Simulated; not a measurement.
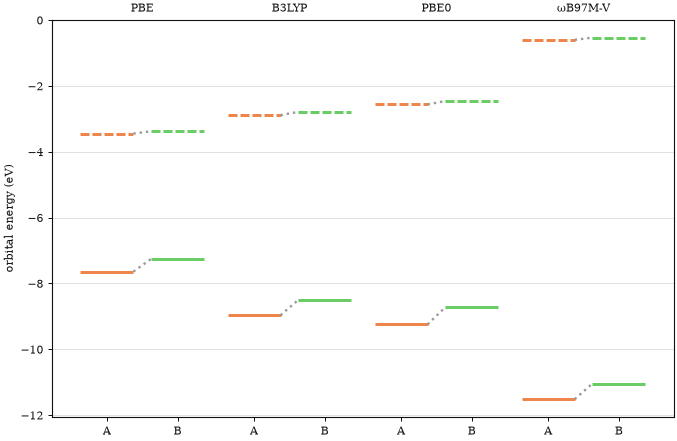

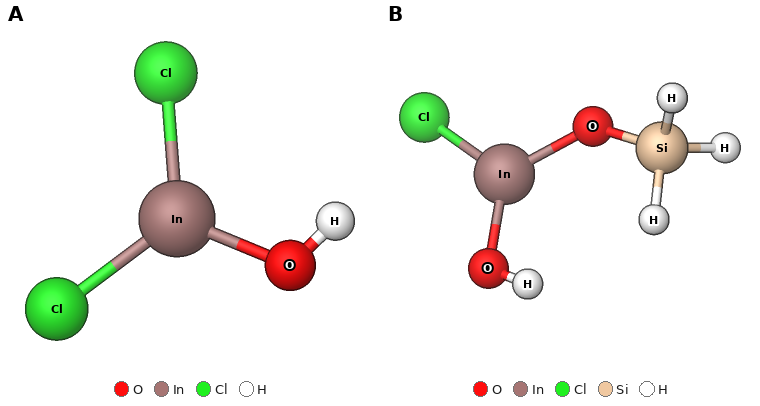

One change: A, InHOCl₂ (SMILES [OH][In]([Cl])[Cl]), becomes B, InSiH₄O₂Cl (SMILES [OH][In]([Cl])[O][SiH3]). Cl on In is replaced by SiH₃O (bound through O). HOMO (solid) and LUMO (dashed) computed in def2-TZVPP at PBE0-D4/def2-TZVP geometries, both minima by their frequencies, gas phase.

### What does the change do to HOMO and LUMO?

PBE: the HOMO rises by 0.39 eV, the LUMO rises by 0.07 eV, and the separation goes from 4.19 to 3.88 eV. B3LYP: the HOMO rises by 0.46 eV, the LUMO rises by 0.10 eV, and the separation goes from 6.08 to 5.72 eV. PBE0: the HOMO rises by 0.52 eV, the LUMO rises by 0.10 eV, and the separation goes from 6.68 to 6.26 eV. ωB97M-V: the HOMO rises by 0.47 eV, the LUMO rises by 0.07 eV, and the separation goes from 10.92 to 10.51 eV.

### Do the functionals agree on the effect?

They agree on the direction for both levels; the HOMO shift lies between 0.39 and 0.52 eV and the LUMO shift between 0.07 and 0.10 eV, while the separations themselves differ by up to 6.7 eV between functionals.

Caveats: core potentials past krypton; spin-orbit coupling is left out, and with In it can shift these values; one conformer of each flexible molecule.
